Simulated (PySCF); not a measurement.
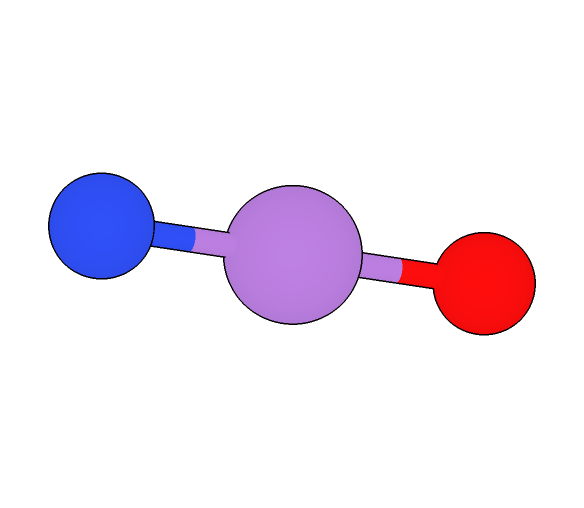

Ball-and-stick drawing of a structure. Colours: arsenic purple, oxygen red, nitrogen blue.

Computed geometry: PBE0/def2-TZVP optimisation.

**Give the formula.**

AsNO, 3 atoms: 1 arsenic, 1 nitrogen and 1 oxygen.

**Which point group does it belong to?**

C∞v.

**Count the bonded pairs by element.**

1 As–O, 1 As–N. Sticks follow a distance rule.

More results for the same structure follow; atom numbers are the same in all pictures, views and colours differ.

**Shape**

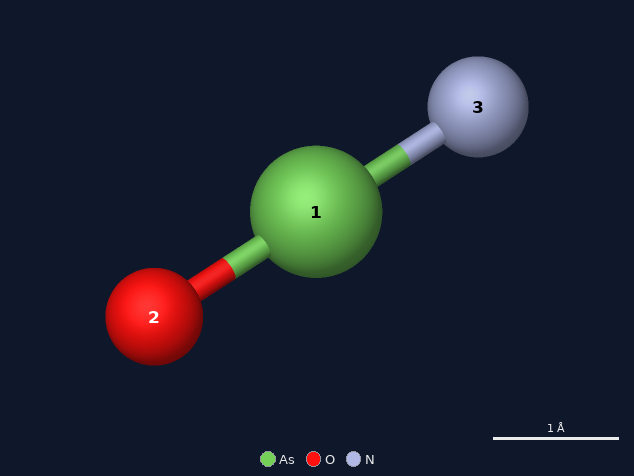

List the bonds and their lengths.

| bond | length (Å) |
| --- | --- |
| As1–O2 | 1.607 |
| As1–N3 | 1.607 |

**Vibrations**

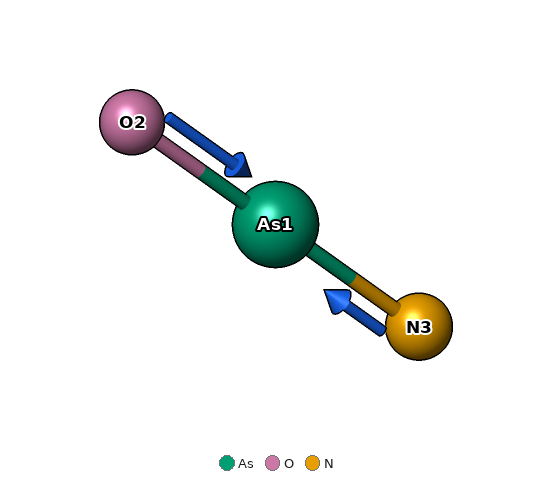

The arrows show one normal mode. Harmonic vibrations computed with RKS-based PBE0, As def2-TZVP, O def2-TZVP, N def2-TZVP; non-relativistic; density fitting (PySCF 2.14.0) at a stationary point of the same level.

**What kind of motion is it?**

Mostly As–O stretching.

**At what wavenumber does it lie?**

957 cm⁻¹, symmetry σ+ in C∞v, infrared intensity 30 km/mol; it is mode 3 of 4 counted from the lowest.

**Charges**

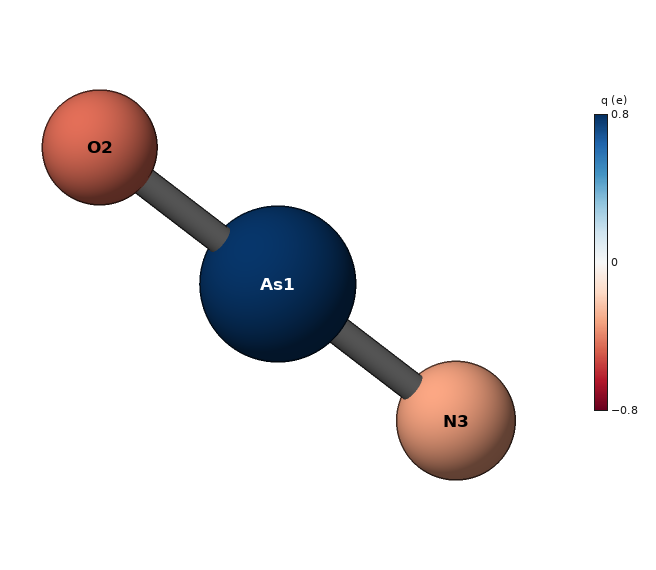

Atoms are coloured by their Mulliken charges. Level of theory: RKS-based PBE0, As def2-TZVP, O def2-TZVP, N def2-TZVP; non-relativistic; density fitting (PySCF 2.14.0).

List the Mulliken charges.

| atom | value (e) |
| --- | --- |
| As1 | 0.78 |
| O2 | −0.45 |
| N3 | −0.33 |

**Dipole moment**

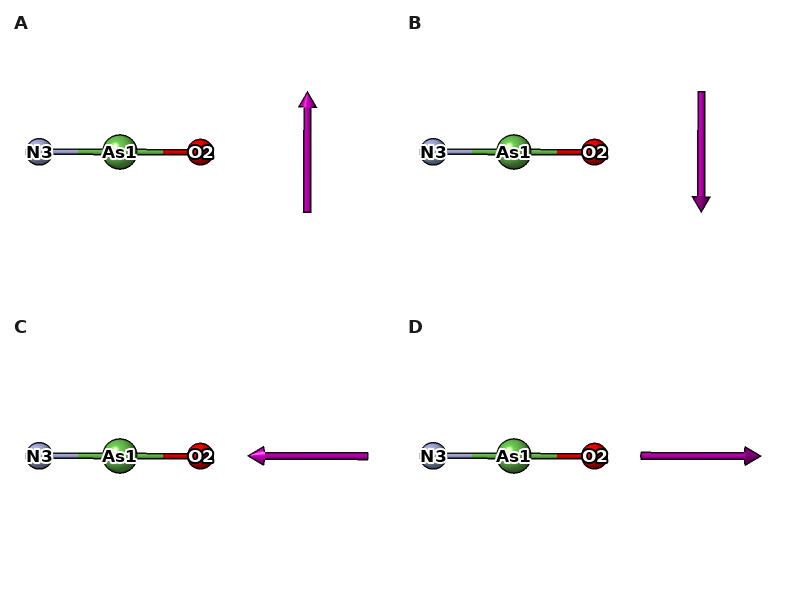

The same molecule four times, each with an arrow. Level of theory: RKS-based PBE0, As def2-TZVP, O def2-TZVP, N def2-TZVP; non-relativistic; density fitting (PySCF 2.14.0).

**Which arrow points along the dipole moment, from the negative to the positive end?**

D. The dipole moment is 0.47 D; it points from the side of N3 to the side of O2 (the outermost atoms at the two ends).

Mulliken values depend strongly on the basis set and can even reverse the polarity of a bond.

Cost: the PySCF run behind this (3 atoms in its input) needed 42 s (wall time) on 2 threads of Intel Xeon Platinum 8259CL (Skylake/Cascade Lake). The host was shared with other jobs, which can slow a run.
